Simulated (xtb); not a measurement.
**Energy and gradient calculation of SnOF₃**

SnOF₃, multiplicity 2, computed with GFN2-xTB (xtb 6.7.1 later snapshot).

The geometry was optimised with GFN2-xTB.

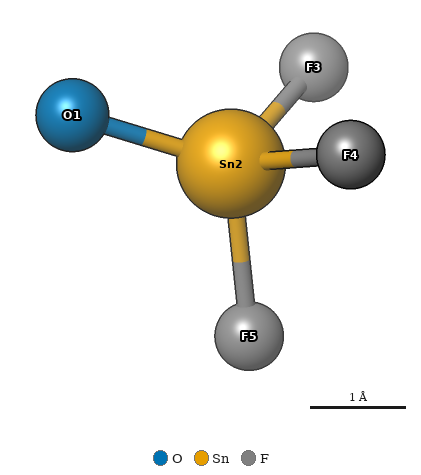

The structure as given in the input (ball-and-stick view, seen at a tilt; atoms are numbered from 1 in the order of the input). Sticks mark near contacts.

The input (struc.xyz)
```
5

O     -1.009830     0.004270     1.643490
Sn    -0.074110     0.000490     0.119210
F      1.562310    -1.016720     0.154280
F     -0.989540    -0.716110    -1.416420
F      0.511170     1.728080    -0.500550
```

File .CHRG
```
0
```

File .UHF
```
1
```

Machine: 1 thread of Arm Neoverse V1, 24 GiB of memory available, shared host.

Launch command:
```bash
xtb --acc 0.1 --grad --gfn 2 -P 1 -- struc.xyz > run.log
```

Log
```
* xtb version 6.7.1
   ID    Z sym.   atoms
    1    8 O      1
    2   50 Sn     2
    3    9 F      3-5

           -------------------------------------------------
          |                Calculation Setup                |
           -------------------------------------------------

          program call               : xtb --acc 0.1 --grad --gfn 2 -P 1 -- struc.xyz
          coordinate file            : struc.xyz
          omp threads                :                     1

           -------------------------------------------------
          |                 G F N 2 - x T B                 |
           -------------------------------------------------

      * Hamiltonian:
        H0-scaling (s, p, d)           1.850000    2.230000    2.230000
        zeta-weighting                 0.500000
      * Dispersion:
        s8                             2.700000
        a1                             0.520000
        a2                             5.000000
        s9                             5.000000
      * Repulsion:
        kExp                           1.500000    1.000000
        rExp                           1.000000
      * Coulomb:
        alpha                          2.000000
        third order                    shell-resolved
        anisotropic                    true
        a3                             3.000000
        a5                             4.000000
        cn-shift                       1.200000
        cn-exp                         4.000000
        max-rad                        5.000000

          ...................................................
          :                      SETUP                      :
          :.................................................:
          :  # basis functions                  26          :
          :  # atomic orbitals                  25          :
          :  # shells                           11          :
          :  # electrons                        31          :
          :  max. iterations                   250          :
          :  Hamiltonian                  GFN2-xTB          :
          :  restarted?                      false          :
          :  GBSA solvation                  false          :
          :  PC potential                    false          :
          :  electronic temp.          300.0000000     K    :
          :  accuracy                    0.1000000          :
          :  -> integral cutoff          0.3500000E+02      :
          :  -> integral neglect         0.1000000E-08      :
          :  -> SCF convergence          0.1000000E-06 Eh   :
          :  -> wf. convergence          0.1000000E-04 e    :
          :  Broyden damping             0.4000000          :
          :  net charge                          0          :
          :  unpaired electrons                  1          :
          ...................................................

 iter      E             dE          RMSdq      gap      omega  full diag
   1    -12.0711118 -0.120711E+02  0.233E+01    3.65       0.0  T
   2    -15.4986792 -0.342757E+01  0.196E+01   23.00       1.0  T
   3    -19.0199701 -0.352129E+01  0.101E+01    7.70       1.0  T
   4    -19.9528462 -0.932876E+00  0.735E+00    4.86       1.0  T
   5    -20.1296484 -0.176802E+00  0.527E+00    5.23       1.0  T
   6    -20.0498788  0.797696E-01  0.568E+00    5.12       1.0  T
   7    -19.9238418  0.126037E+00  0.644E+00    4.97       1.0  T
   8    -19.9981104 -0.742686E-01  0.563E+00    5.24       1.0  T
   9    -19.9709665  0.271439E-01  0.590E+00    5.02       1.0  T
  10    -20.1514357 -0.180469E+00  0.406E+00    5.05       1.0  T
  11    -20.1790867 -0.276510E-01  0.362E+00    5.06       1.0  T
  12    -20.2648475 -0.857609E-01  0.196E+00    5.06       1.0  T
  13    -20.2874865 -0.226389E-01  0.112E+00    5.05       1.0  T
  14    -20.2855818  0.190462E-02  0.125E+00    5.05       1.0  T
  15    -20.2796538  0.592804E-02  0.146E+00    5.05       1.0  T
  16    -20.2832119 -0.355810E-02  0.147E+00    5.06       1.0  T
  17    -20.2908104 -0.759854E-02  0.643E-01    5.06       1.0  T
  18    -20.2924070 -0.159653E-02  0.430E-01    5.07       1.0  T
  19    -20.2872063  0.520064E-02  0.908E-01    5.08       1.0  T
  20    -20.2923384 -0.513210E-02  0.430E-01    5.08       1.0  T
  21    -20.2923042  0.342414E-04  0.425E-01    5.08       1.0  T
  22    -20.2931721 -0.867962E-03  0.215E-01    5.08       1.0  T
  23    -20.2931259  0.462759E-04  0.240E-01    5.09       1.0  T
  24    -20.2932195 -0.935949E-04  0.213E-01    5.09       1.0  T
  25    -20.2932246 -0.518156E-05  0.212E-01    5.08       1.0  T
  26    -20.2935176 -0.292956E-03  0.770E-02    5.08       1.0  T
  27    -20.2935305 -0.129393E-04  0.645E-02    5.08       1.0  T
  28    -20.2935595 -0.289725E-04  0.175E-02    5.08       2.6  T
  29    -20.2935605 -0.951523E-06  0.158E-02    5.08       2.8  T
  30    -20.2935615 -0.108437E-05  0.101E-02    5.08       4.4  T
  31    -20.2935616 -0.291186E-07  0.799E-03    5.08       5.6  T
  32    -20.2935617 -0.149263E-06  0.325E-03    5.08      13.8  T
  33    -20.2935617 -0.102493E-07  0.152E-03    5.08      29.3  T
  34    -20.2935617 -0.634714E-09  0.105E-03    5.08      42.6  T
  35    -20.2935617 -0.234959E-08  0.891E-04    5.08      50.2  T
  36    -20.2935617 -0.591682E-08  0.317E-04    5.08     141.0  T
  37    -20.2935617 -0.542133E-09  0.931E-05    5.08     480.5  T
  38    -20.2935617 -0.391331E-10  0.524E-05    5.08     853.6  T

   *** convergence criteria satisfied after 38 iterations ***

         #    Occupation            Energy/Eh            Energy/eV
      -------------------------------------------------------------
         1        2.0000           -0.9645669             -26.2472
       ...           ...                  ...                  ...
        10        2.0000           -0.5672429             -15.4355
        11        1.9894           -0.5595680             -15.2266
        12        1.9860           -0.5593056             -15.2195
        13        1.9860           -0.5593020             -15.2194
        14        1.9591           -0.5582568             -15.1909
        15        1.5406           -0.5554151             -15.1136
        16        1.5389           -0.5554085             -15.1134 (HOMO)
        17                         -0.3686751             -10.0322 (LUMO)
        18                         -0.1635749              -4.4511
        19                         -0.1635122              -4.4494
        20                         -0.1285796              -3.4988
        21                         -0.1285501              -3.4980
       ...                                ...                  ...
        25                          0.2795965               7.6082
      -------------------------------------------------------------
                  HL-Gap            0.1867333 Eh            5.0813 eV
             Fermi-level           -0.5086511 Eh          -13.8411 eV

 SCC (total)                   0 d,  0 h,  0 min,  0.007 sec
 SCC setup                      ...        0 min,  0.000 sec (  0.880%)
 Dispersion                     ...        0 min,  0.000 sec (  0.554%)
 classical contributions        ...        0 min,  0.000 sec (  0.074%)
 integral evaluation            ...        0 min,  0.000 sec (  7.198%)
 iterations                     ...        0 min,  0.005 sec ( 78.981%)
 molecular gradient             ...        0 min,  0.001 sec ( 11.197%)
 printout                       ...        0 min,  0.000 sec (  0.949%)

         :::::::::::::::::::::::::::::::::::::::::::::::::::::
         ::                     SUMMARY                     ::
         :::::::::::::::::::::::::::::::::::::::::::::::::::::
         :: total energy             -20.281178017468 Eh    ::
         :: gradient norm              0.000119447334 Eh/a0 ::
         :: HOMO-LUMO gap              5.081272997165 eV    ::
         ::.................................................::
         :: SCC energy               -20.293561035718 Eh    ::
         :: -> isotropic ES           -0.002752946200 Eh    ::
         :: -> anisotropic ES          0.001009633991 Eh    ::
         :: -> anisotropic XC         -0.007038603863 Eh    ::
         :: -> dispersion             -0.002493184675 Eh    ::
         :: repulsion energy           0.012383018250 Eh    ::
         :: add. restraining           0.000000000000 Eh    ::
         :: total charge               0.000000000000 e     ::
         :::::::::::::::::::::::::::::::::::::::::::::::::::::

           -------------------------------------------------
          |                Property Printout                |
           -------------------------------------------------

    * Orbital Energies and Occupations

         #    Occupation            Energy/Eh            Energy/eV
      -------------------------------------------------------------
         1        2.0000           -0.9645669             -26.2472
       ...           ...                  ...                  ...
         4        2.0000           -0.8030299             -21.8516
         5        2.0000           -0.7151308             -19.4597
         6        2.0000           -0.5816827             -15.8284
         7        2.0000           -0.5816217             -15.8267
         8        2.0000           -0.5816171             -15.8266
         9        2.0000           -0.5672485             -15.4356
        10        2.0000           -0.5672429             -15.4355
        11        1.9894           -0.5595680             -15.2266
        12        1.9860           -0.5593056             -15.2195
        13        1.9860           -0.5593020             -15.2194
        14        1.9591           -0.5582568             -15.1909
        15        1.5406           -0.5554151             -15.1136
        16        1.5389           -0.5554085             -15.1134 (HOMO)
        17                         -0.3686751             -10.0322 (LUMO)
        18                         -0.1635749              -4.4511
        19                         -0.1635122              -4.4494
        20                         -0.1285796              -3.4988
        21                         -0.1285501              -3.4980
        22                         -0.1257563              -3.4220
        23                          0.2756397               7.5005
        24                          0.2792254               7.5981
        25                          0.2795965               7.6082
      -------------------------------------------------------------
                  HL-Gap            0.1867333 Eh            5.0813 eV
             Fermi-level           -0.5086511 Eh          -13.8411 eV

     #   Z          covCN         q      C6AA      α(0)
     1   8          0.778    -0.163    17.503     5.607
     2  50          2.905     0.631   360.395    37.469
     3   9          0.709    -0.156    10.800     3.880
     4   9          0.709    -0.156    10.801     3.881
     5   9          0.709    -0.156    10.800     3.881

 Mol. C6AA /au·bohr⁶  :       1045.454540
 Mol. C8AA /au·bohr⁸  :      71999.861397
 Mol. α(0) /au        :         54.718391

Wiberg/Mayer (AO) data.
largest (>0.10) Wiberg bond orders for each atom

 ---------------------------------------------------------------------------
     #   Z sym  total        # sym  WBO       # sym  WBO       # sym  WBO
 ---------------------------------------------------------------------------
     1   8      1.749 --     2      1.095     4      0.218     3      0.218
                             5      0.218
     2  50      3.405 --     1      1.095     4      0.771     5      0.770
                             3      0.770
     3   9      1.162 --     2      0.770     1      0.218
     4   9      1.163 --     2      0.771     1      0.218
     5   9      1.163 --     2      0.770     1      0.218
 ---------------------------------------------------------------------------

Topologies differ in total number of bonds
Writing topology from bond orders to xtbtopo.mol

molecular dipole:
                 x           y           z       tot (Debye)
 q only:       -0.096       0.001       0.155
   full:       -0.009       0.000       0.012       0.039
molecular quadrupole (traceless):
                xx          xy          yy          xz          yz          zz
 q only:        0.037      -0.000       0.198       0.262       0.000      -0.234
  q+dip:        0.125      -0.000       0.681       0.906      -0.003      -0.805
   full:        0.218      -0.000       1.192       1.589      -0.005      -1.410

           -------------------------------------------------
          | TOTAL ENERGY              -20.281178017468 Eh   |
          | GRADIENT NORM               0.000119447334 Eh/α |
          | HOMO-LUMO GAP               5.081272997165 eV   |
           -------------------------------------------------

------------------------------------------------------------------------
------------------------------------------------------------------------
 total:
 *  cpu-time:     0 d,  0 h,  0 min,  0.014 sec
 * ratio c/w:     1.000 speedup
 SCF:
 *  cpu-time:     0 d,  0 h,  0 min,  0.007 sec
 * ratio c/w:     1.000 speedup
```

Summary

```json
{"quantity": "outcome", "value": "converged"}
{"quantity": "electrons treated", "value": "31"}
{"quantity": "total energy", "value": "−20.281178 hartree"}
{"quantity": "dispersion energy", "value": "−0.002493 hartree"}
{"quantity": "basis functions", "value": "26"}
{"quantity": "largest force", "value": "0.005 eV/Å"}
{"quantity": "dipole moment", "value": "0.04 D"}
{"quantity": "peak memory", "value": "0.072 GiB"}
```

Notes

Settings chosen away from the usual ones: method = gfn2-xtb; task = gradient; x = {"accuracy": 0.1}; geo = {"prev": "A"}. The record of the run, not the program, notes: no spin polarisation: high-spin states lie too high.
